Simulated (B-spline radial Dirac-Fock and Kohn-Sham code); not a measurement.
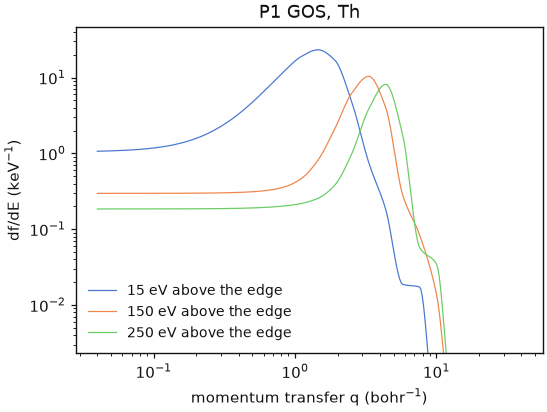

The generalised oscillator strength of one subshell against momentum transfer, at the energies in the key. It refers to neutral thorium, P1 (6s) edge at 50.0 eV (a computed orbital energy). Method: first Born approximation, a Dirac–Hartree–Slater potential with a Latter tail, continuum alone (no white lines) (computed with a B-spline radial code).

> What is the optical limit 250 eV above the edge?

0.185 keV⁻¹.

> Is there a maximum at finite q at 250 eV above the edge?

Yes, 8.16 keV⁻¹ near q = 4.4 bohr⁻¹.
